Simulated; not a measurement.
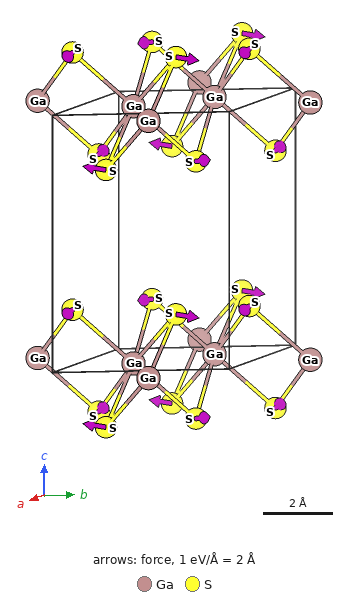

Starting geometry of a crystal of GaS₃ (a generated structure, set up in P-31m) (coarse preliminary run) with the computed forces as purple arrows. The picture is a ball-and-stick view of the cell of the calculation, seen slightly off an axis.

All numbers below come from an electronic-structure code, DFT PBE, scalar-relativistic, plane waves, PAW. (plane-wave cutoff 420 eV; k-point mesh 6 × 6 × 2; occupations gaussian; smearing width 0.1 eV; no spin polarisation; cell and atoms relaxed; force threshold 0.04 eV/Å; at most 70 steps)

> Is this structure relaxed? If not, where do the atoms go?

It isn't relaxed: the largest force vector, on S atoms, is 0.36 eV/Å. The atoms end up moving mostly along the starting forces (cosine between the two patterns 0.97). After 2 accepted moves (4 points after the start) the energy has fallen by 98.2 meV per cell of the calculation. The largest force component goes from 0.35 to 0.024 eV/Å. Pressure: −0.17 GPa at the start and −0.27 GPa at the end. The line search rejected the trial step at point 2 of the run, counted from 0. The SCF was repeated once at an unchanged geometry on a basis and grid sized afresh for the cell, which shifted the energy by 0.3 meV per cell of the calculation at most. The largest moves relative to the cell, 0.085 Å, are those of S atoms. Ga stays in place. The volume changes by +1.5 %, with a = b 5.211 → 5.241 Å (+0.6 %), c 7.579 → 7.609 Å (+0.4 %). Some distances before and after: Ga–S 2.453 → 2.475 Å. Among the angles between lasting bonds that change: S–Ga–S 95.8° → 91.9°, S–Ga–S 173.5° → 170.4°, S–Ga–S 80.1° → 82.2°. The space group stays P-31m (No. 162). The run took 18 s on 1 thread of Intel(R) Xeon(R) 6975P-C (Granite Rapids) (shared host), peak memory 0.47 GiB.

Limits of the set-up: the k-point mesh may be coarse for a cell with partly filled bands.
